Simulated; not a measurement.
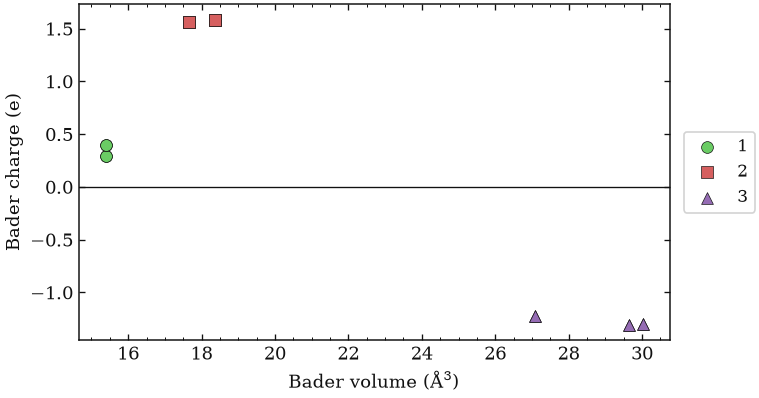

Bader charges of the atoms (positive: electrons lost), against the volumes of their basins.

System: Y₂Zn₂As₃, space group C2/m, 14 atoms in the cell.

DFT with PBE, PAW plane waves, no spin polarisation, 5×5×5 k mesh, 420 eV cutoff.

Which number is which element?

1 is Zn; 2 is Y; 3 is As. The Bader charges are Y +1.57 e, Zn from +0.29 to +0.39 e and As from −1.31 to −1.22 e.

The structure was built from a prototype or by substitution, so it need not be a known phase. The atoms aren't at rest in this cell (largest force 2.0 eV/Å), so the relaxed material can differ.

The run behind this (14 atoms in its input) took 6.4 min of wall time on one thread (processor not recorded). The program was a development build.
